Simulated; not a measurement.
Run report: LuSe, geometry relaxation

LuSe (Fm-3m, 2 atoms in the cell), computed with DFT, PBE, all-electron LAPW, no spin polarisation.

Figures and captions count atoms from 1; the log counts them from 0 in places.

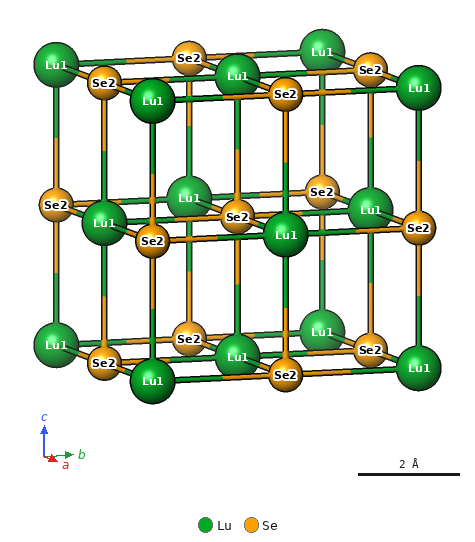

*The starting structure (ball-and-stick view of the cell 4 times as large as that of the calculation, set on its symmetry axes, seen slightly off an axis; atoms are numbered from 1 in the order of the input). An atom can appear more than once, as a periodic image.*

### Key numbers

| quantity | value |
| --- | --- |
| outcome | converged |
| space group (tolerance 0.01 Å) | Fm-3m (225) |
| electrons in bands (core shells apart) | 65 |
| free energy | −462371.7746 eV |
| Fermi energy | 16.863 eV |
| pressure | 0.00 GPa |
| final volume | 44.86 Å³ |
| largest force (length of the vector) at the end | under 0.001 eV/Å |
| final cell | a = 3.988 Å, b = 3.988 Å, c = 3.988 Å, α = 60.00°, β = 60.00°, γ = 60.00° |
| hardware | 1 thread of Arm Neoverse V1, 112 GiB of memory available, shared host |
| wall time | 29 s |
| peak memory | 0.39 GiB |

### Remarks

Settings chosen away from the usual ones: relax.f_tol = 0.005, relax.max_displacement = 0.05.

### Input file
```yaml
crystal:
  lattice:
    - [0.0, 2.8201906848, 2.8201906848]
    - [2.8201906848, 0.0, 2.8201906848]
    - [2.8201906848, 2.8201906848, 0.0]
  atoms:
    - { symbol: Lu, position: [0.0, 0.0, 0.0] }
    - { symbol: Se, position: [0.5, 0.5, 0.5] }
kpoints:
  mp_grid: { grid: [9, 9, 9] }
scf:
  occupations: { method: fermi_dirac, width: 0.02 }
hamiltonian:
  xc: pbe
  pseudopotentials: { kind: all_electron, lapw: { basis_error: 0.0005 } }
output:
  forces: true
  stress: true
  eigenvalues: true
relax:
  f_tol: 0.005
  max_steps: 12
  cell: {}
  max_displacement: 0.05
```

Launch command:
```bash
dft run input.yaml --threads 1 --pin off --max-ram 2048MiB --backend cpu --events-out ev --progress --plain --runs-dir out
```

### Log
```
The last accepted step is kept in [file] (removed where the run ends without a failure and the disk answers)
LAPW: plane waves up to 8.670 Å⁻¹, error target 5.0e-4 eV per atom; small_component_spin mean_spin; Se in spheres of 1.282 Å, 24 of its electrons in bands, Dirac shells []; Lu in spheres of 1.454 Å, 41 of its electrons in bands, Dirac shells [] (how accurate: hamiltonian.pseudopotentials.lapw.basis_error, Limitations)
Engine: dft, aarch64-unknown-linux-gnu
Pseudopotentials: kind: all_electron
Pseudopotential: Lu, LAPW, valence charge 41, lapw/all_electron/scalar/gaussian/Lu, Koelling and Harmon's equation, gaussian nucleus
Pseudopotential: Se, LAPW, valence charge 24, lapw/all_electron/scalar/gaussian/Se, Koelling and Harmon's equation, gaussian nucleus
Functional definition: PBE
  parameter kappa = 0.804
  parameter beta = 0.06672455060314922
  exchange = pbe_x(kappa = kappa, mu = beta*pi^2/3)
  correlation = pbe_c(beta = beta)
Crystal: 2 atoms, lattice volume = 44.861 Å³
Basis set: ecut = 286.39913682838323 eV, 531 PW (Γ), exchange–correlation at level 2
Bands: 39, of which v1, the nominal top of the filled ones, is band 33 counted from 1 (32 counted from 0)
Symmetry: 48 space group operations
Space group: Fm-3m (ITA 225), of the structure as read, at distance tolerance 3.6e-5 Å
k-points: 35 of 729
Non-local potential: Lu, projectors of the file, none
Non-local potential: Se, projectors of the file, none
Initial density: superposition of atomic densities (chi_scale 0.1, normalization cell, long waves kept (reshape's long-wave potential 0.00 eV rms))
Initial wavefunctions: plane waves of lowest kinetic energy (no species holds an atomic orbital)
Functional: x = pbe(κ = 0.804, μ = 0.2195149727645171), c = pbe(β = 0.06672455060314922)
iter 1 solved again at ethr=6.72e-4 eV; its pass at ethr=1.00e-1 eV (dr2=4.37e-1 eV) is discarded
SCF iter   1: F=—  HF=-462371.918627 eV  |F-HF|=—  |Δ(HF+E_count)|=         —  Δρ=2.16e-2  dr2=4.37e-1  ethr=6.72e-4  ⟨swp⟩=2.1  Hψ=8266  notcnv=0
preconditioner: auto → LDOS  [metal: Δε(μ)=0.029 eV  Ē_g=14.056 eV  σ=0.020 eV  W_gap=0.33  n_scr=14 (ndim 8)  ℏωp=29.9 eV  f_vac=0.024  D(μ)=1.84/eV (n_scr^D=14)  β→1.0]
iter 2 solved again at ethr=5.09e-5 eV; its pass at ethr=6.72e-4 eV (dr2=3.31e-2 eV) is discarded
SCF iter   2: F=—  HF=-462371.871262 eV  |F-HF|=—  |Δ(HF+E_count)|=   4.74e-2  Δρ=7.35e-3  dr2=3.30e-2  ethr=5.09e-5  ⟨swp⟩=2.0  Hψ=7183  notcnv=0
SCF iter   3: F=—  HF=-462371.826648 eV  |F-HF|=—  |Δ(HF+E_count)|=   4.46e-2  Δρ=5.81e-3  dr2=2.39e-2  ethr=5.08e-5  ⟨swp⟩=3.0  Hψ=4507  notcnv=0
SCF iter   4: F=—  HF=-462371.773321 eV  |F-HF|=—  |Δ(HF+E_count)|=   5.33e-2  Δρ=2.46e-3  dr2=2.70e-3  ethr=3.67e-5  ⟨swp⟩=2.0  Hψ=4200  notcnv=0
SCF iter   5: F=—  HF=-462371.774748 eV  |F-HF|=—  |Δ(HF+E_count)|=         —  Δρ=6.02e-4  dr2=1.77e-4  ethr=4.15e-6  ⟨swp⟩=3.0  Hψ=4403  notcnv=0
the basis was enlarged: its passes take 116.5 KiB over the memory plan, 1 of 1 planned eigensolver slots
SCF iter   6: F=—  HF=-462371.774546 eV  |F-HF|=—  |Δ(HF+E_count)|=   2.03e-4  Δρ=1.68e-4  dr2=9.44e-6  ethr=2.73e-7  ⟨swp⟩=3.0  Hψ=4225  notcnv=0
SCF iter   7: F=—  HF=-462371.774556 eV  |F-HF|=—  |Δ(HF+E_count)|=   1.06e-5  Δρ=2.94e-5  dr2=2.29e-7  ethr=1.45e-8  ⟨swp⟩=3.0  Hψ=4267  notcnv=0
SCF iter   8: F=-462371.774557 eV  HF=-462371.774557 eV  |F-HF|=1.98e-9  |Δ(HF+E_count)|=   7.83e-7  Δρ=4.93e-6  dr2=6.83e-9  ethr=3.52e-10  ⟨swp⟩=3.0  Hψ=4275  notcnv=0
SCF 1 converged in 8 iterations: F = -462371.774557 eV  dr2 = 6.83e-9
relax step   1: F+E_penalty+E_count = -462371.77455721 eV  Δ(F+E_penalty+E_count) = +0.000e0 eV  max|allowed force component| = 4.273e-31 eV/Å  Δτ_max = 0.0000 Å  P = -0.000 GPa  Ω = 44.861 Å³  (8 SCF iters, accepted)
Initial density: handed on by an earlier stage of this run
Initial wavefunctions: those handed on with the density
iter 1 solved again at ethr=1.03e-11 eV; its pass at ethr=1.00e-1 eV (dr2=6.72e-9 eV) is discarded
SCF iter   1: F=—  HF=-462371.774557 eV  |F-HF|=—  |Δ(HF+E_count)|=         —  Δρ=4.83e-6  dr2=6.72e-9  ethr=1.03e-11  ⟨swp⟩=3.9  Hψ=6655  notcnv=0
preconditioner: auto → LDOS  [metal: Δε(μ)=0.014 eV  Ē_g=14.471 eV  σ=0.020 eV  W_gap=0.17  n_scr=14 (ndim 8)  ℏωp=29.9 eV  f_vac=0.045  D(μ)=2.25/eV (n_scr^D=14)  β→1.0]
iter 2 solved again at ethr=1.00e-12 eV; its pass at ethr=1.03e-11 eV (dr2=5.00e-10 eV) is discarded
SCF iter   2: F=-462371.774557 eV  HF=-462371.774557 eV  |F-HF|=3.74e-8  |Δ(HF+E_count)|=   1.28e-7  Δρ=1.18e-6  dr2=5.00e-10  ethr=6.22e-12 (applied; sched 1.00e-12)  ⟨swp⟩=2.0  Hψ=7210  notcnv=0
SCF 2 converged in 2 iterations: F = -462371.774557 eV  dr2 = 5.00e-10
relax step   2: F+E_penalty+E_count = -462371.77455719 eV  Δ(F+E_penalty+E_count) = +1.839e-8 eV  max|allowed force component| = 6.245e-31 eV/Å  Δτ_max = 0.0000 Å  P = +0.000 GPa  Ω = 44.861 Å³  stress off target by 2.17e-4 GPa  SCF on the basis re-selected at this cell (its energy is not comparable with the rows above)  (2 SCF iters)
```

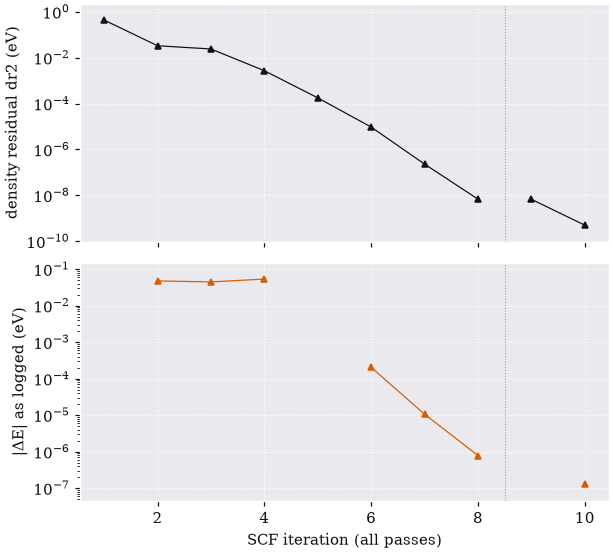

*Convergence of the self-consistent field: density residual dr2 and size of the energy change against the SCF iteration. The dotted lines part the SCF passes of the relaxation: geometry steps, rejected trials and re-solves on a re-selected basis.*

The passes take 8 and 2 iterations.

```
basis re-selected at this cell: Δ(F+E_penalty+E_count) = +1.839e-8 eV, ΔP = +0.000 GPa vs the last step (what re-selecting the basis moved, after the strain that the cell walked since its last selection, with what the two solves' SCF thresholds leave and, on support functions, any second-order correction that the steps lacked; it is no measure of the basis error at this ecutwfc). This SCF's stress stands 2.17e-4 GPa from its target on what of the cell is left free (relax.cell.stress_tol is 5.00e-2 GPa) and its largest allowed force component is 6.25e-31 eV/Å (relax.f_tol is 5.00e-3 eV/Å): within both
SCF converged after 2 iterations
Free energy (F): -462371.774557 eV
Harris-Foulkes:  -462371.774557 eV  (|F-HF|=3.74e-8)
Internal energy: -462371.771985 eV  (E = F + TS)
E sigma→0 (E₀):  -462371.773271 eV
Entropy (-TS):   -0.002572 eV (-1.286 meV/atom)
Fermi energy:    16.863045 eV
--- Per-component energies (eV) ---
  E_band       = -5155.615009
  E_kinetic    = 507202.733562
  E_xc         = -10607.620200
  E_electrostatic = -958966.885348  (all electrons and nuclei)
  E_smearing   = -0.002572  (= −TS)
  E_closure    = 0.000000  (closes the sum)
  E_atoms      = -462360.727650  (free atoms, spherical and without spin; not in F)
  Σ components = -462371.774557   (vs F -462371.774557, Δ=0.00e0)
  Basis errors (estimates in eV, not in F): energy 1.8e-4 per atom: plane waves 1.6e-4 (8.7e-5 summed), levels above the bands 9.3e-144, relativity 4.6e-8, radial functions 2.1e-5, core shells 3.3e-8; eigenvalues (radial functions only) 3.2e-7; not estimated: angular momenta, meshes, grids; target (lapw.basis_error) 5.0e-4; muffin-tin radii Se 1.282 Å, Lu 1.454 Å
--- Forces (eV/Å), atoms counted from 1 ---
  atom   1  Lu     0.00000000    -0.00000000    -0.00000000
  atom   2  Se     0.00000000    -0.00000000    -0.00000000
  max |Σ_I F_I| component: 2.83e-30 eV/Å
--- Stress (GPa, compression-positive) ---
        0.000217       0.000000      -0.000000
        0.000000       0.000217      -0.000000
       -0.000000      -0.000000       0.000217
  P = ⅓ Tr σ = 0.0002 GPa (0.002 kbar)
--- Band table (eV; the first three rows and the last of 35) ---
  k-point 0: bands = ["-337.4018", "-337.4018", "-337.4018", "-192.8436", "-171.3918", "-171.3918", "-171.3865", "-171.3865", "-171.3865", "-132.3110", "-132.3110", "-132.3110", "-40.6384", "-32.5373", "-32.5373", "-32.5253", "-32.5253", "-32.5253", "-11.3145", "-11.3145", "-11.3145", "1.0608", "10.4664", "10.4664", "10.4664", "10.5834", "10.6199", "10.6199", "10.6199", "13.7916", "13.7916", "13.7916", "16.6379", "16.6379", "16.6379", "16.8566", "17.5054", "17.5054", "23.2902"]
  k-point 1: bands = ["-337.4018", "-337.4018", "-337.4018", "-192.8436", "-171.3918", "-171.3918", "-171.3865", "-171.3865", "-171.3865", "-132.3110", "-132.3110", "-132.3110", "-40.6379", "-32.5374", "-32.5374", "-32.5252", "-32.5252", "-32.5252", "-11.3342", "-11.3159", "-11.3159", "1.1795", "10.4468", "10.4748", "10.4748", "10.5859", "10.6156", "10.6156", "10.6201", "12.8762", "13.4006", "13.4006", "16.6931", "16.8873", "16.8873", "17.8608", "18.0870", "18.0870", "23.8246"]
  k-point 2: bands = ["-337.4018", "-337.4018", "-337.4018", "-192.8436", "-171.3918", "-171.3918", "-171.3865", "-171.3865", "-171.3865", "-132.3110", "-132.3110", "-132.3110", "-40.6367", "-32.5374", "-32.5374", "-32.5252", "-32.5252", "-32.5252", "-11.3835", "-11.3195", "-11.3195", "1.4984", "10.3486", "10.5008", "10.5008", "10.5921", "10.6051", "10.6051", "10.6206", "11.4946", "12.6933", "12.6933", "16.8466", "17.4963", "17.4963", "19.4537", "19.4537", "19.6003", "24.4308"]
  k-point 34: bands = ["-337.4018", "-337.4018", "-337.4018", "-192.8436", "-171.3918", "-171.3918", "-171.3865", "-171.3865", "-171.3865", "-132.3110", "-132.3110", "-132.3110", "-40.6333", "-32.5373", "-32.5370", "-32.5251", "-32.5250", "-32.5248", "-11.4160", "-11.3959", "-11.3651", "2.0941", "10.4145", "10.5255", "10.5497", "10.5921", "10.5931", "10.6037", "10.6177", "10.9089", "11.4517", "11.5694", "17.3295", "18.1112", "18.7388", "20.2737", "20.4034", "22.8035", "24.2108"]
--- Relaxed structure (1 steps of the walk, 1 accepted, 1 SCFs on fresh bases) ---
  F+E_penalty+E_count = -462371.77455719 eV   max|allowed force component| = 6.245e-31 eV/Å   (the final SCF, on the basis selected at the relaxed cell)
  cell:  # Å, volume = 44.8606 Å³
    - [0.0, 2.8201906848, 2.8201906848]
    - [2.8201906848, 0.0, 2.8201906848]
    - [2.8201906848, 2.8201906848, 0.0]
  atoms:
    - { symbol: Lu, position: [0.0, 0.0, 0.0] }
    - { symbol: Se, position: [0.5, 0.5, 0.5] }
```

### Trajectory as extended XYZ (Å, eV, eV/Å), 2 frames, from step=1 to step=2
```
2
Lattice="0.0000 2.8202 2.8202 2.8202 0.0000 2.8202 2.8202 2.8202 0.0000" Properties=species:S:1:pos:R:3:forces:R:3 step=1 energy=-462371.77456 pressure_GPa=-0.00
Lu    0.0000    0.0000    0.0000    0.0000   0.0000   0.0000
Se    2.8202    2.8202    2.8202    0.0000   0.0000   0.0000
2
Lattice="0.0000 2.8202 2.8202 2.8202 0.0000 2.8202 2.8202 2.8202 0.0000" Properties=species:S:1:pos:R:3:forces:R:3 step=2 energy=-462371.77456 pressure_GPa=0.00
Lu    0.0000    0.0000    0.0000    0.0000   0.0000   0.0000
Se    2.8202    2.8202    2.8202    0.0000   0.0000   0.0000
```
